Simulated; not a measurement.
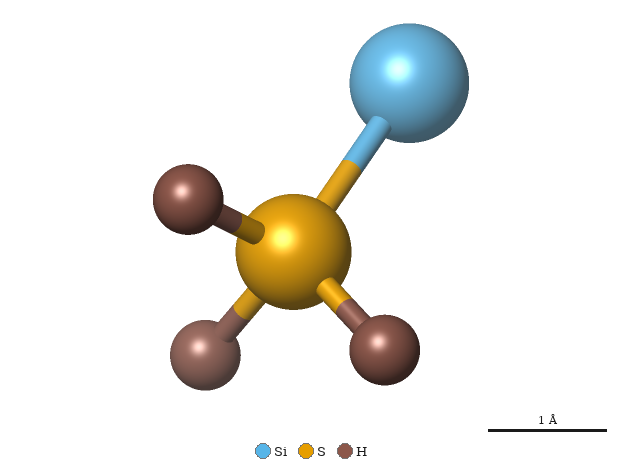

The picture shows the input geometry.

The calculation was set up as follows.

```yaml
crystal:
  periodic: [false, false, false]
  atoms:
    - {symbol: Si, position_ang: [1.986721, -0.373521, 0.244723]}
    - {symbol: S, position_ang: [-0.006343, 0.001192, -0.000782]}
    - {symbol: H, position_ang: [-0.840844, -0.555853, 0.917318]}
    - {symbol: H, position_ang: [-0.557502, -0.417334, -1.171535]}
    - {symbol: H, position_ang: [-0.381761, 1.307862, 0.034945]}
basis:
  gaussian: {orbitals: def2-SVPD}
total_charge: -1
hamiltonian: {xc: pbe, dispersion: d4}
relax: {f_tol: 0.03, max_steps: 250}
```

It was started with:

```sh
dft run in.yaml --threads 2 --pin off --events-out ev --progress --plain --max-ram 4352MiB
```

What the program printed (its end):

```
mean field -18742.66179217 eV, -688.7801166299 hartree, gradient 2.5e-5 eV, S^2 0.000000; 5 other end points of the search recorded, 0 dependent functions left out
the calculation of the forces begins
reference -18742.66184206 eV, -688.7801184634 hartree; 17, 17 occupied and 58, 58 virtual orbitals, 690 factors
Total energy: -18742.78816651 eV, -688.7847608013 hartree
Atom 0 at     2.201534    -0.413906     0.271183 Å, force    -0.000268     0.000053    -0.000033 eV/Å
Atom 1 at     0.198168    -0.037255     0.024410 Å, force    -0.001429     0.000286    -0.000175 eV/Å
Atom 2 at    -0.973032    -0.509107     0.869731 Å, force     0.000748     0.000402    -0.000681 eV/Å
Atom 3 at    -0.698378    -0.374836    -1.155070 Å, force     0.000533     0.000297     0.000901 eV/Å
Atom 4 at    -0.528021     1.297450     0.014415 Å, force     0.000416    -0.001038    -0.000012 eV/Å
Dipole moment:    -0.525557     0.098827    -0.064736 e Å
```

Time and hardware: the run behind this (5 atoms in its input) took 10 s on 2 threads of Arm Neoverse V1. The host was shared with other jobs. The program was a development build.
